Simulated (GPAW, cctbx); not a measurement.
# Convergence of structure factors with the k-point mesh: TlI

TlI (space group Pm3̄m, No. 221); a = 4.289 Å. Three structure factors of the conventional cell, by PBE in GPAW, with meshes from 2 × 2 × 2 to 5 × 5 × 5 at a cutoff of 450 eV. The cell and the atoms were relaxed with PBE first.

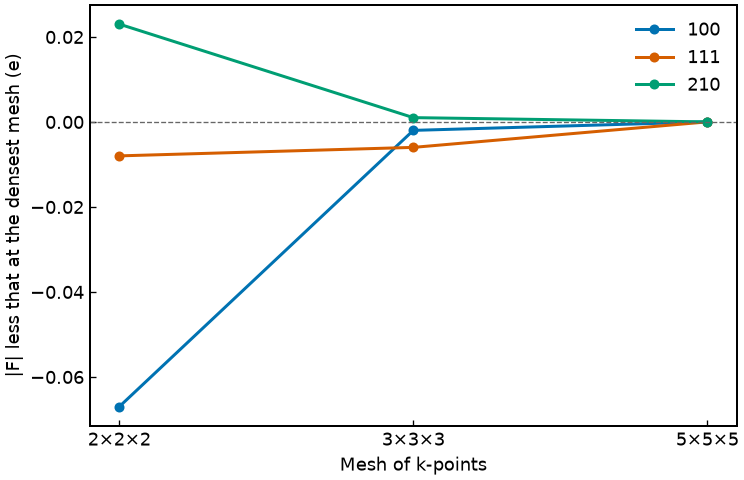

At 2 × 2 × 2 the worst of the three is off by 0.067 e from the last run. From 3 × 3 × 3 on, all three stay within 0.01 e of it. Bonding changes these structure factors by 0.20, 0.08 and 0.07 e, against which the error of the coarsest run isn't small.

Values given without a source come from calculations.

Run times and hardware (TlI), on shared hosts:

| program | run | level | atoms | k-mesh | cutoff | hardware | runs | wall time |
| --- | --- | --- | --- | --- | --- | --- | --- | --- |
| GPAW | SCF and density | PBE | 2 | 5×5×5 | 450 eV | 4 MPI ranks of Arm Neoverse V2 | 1 | 4.2 s |
| cctbx | structure factors | – | – | – | – | 1 thread of Arm Neoverse V2 | 2 | 0.24 to 0.25 s each |
| GPAW | SCF and density | PBE | 2 | 3×3×3 | 450 eV | 4 MPI ranks of Arm Neoverse V2 | 1 | 3.7 s |
| GPAW | SCF and density | PBE | 2 | 2×2×2 | 450 eV | 4 MPI ranks of Arm Neoverse V2 | 1 | 3.6 s |

Each time is that of one step. Some steps read the files of earlier runs, which need not all be listed here.
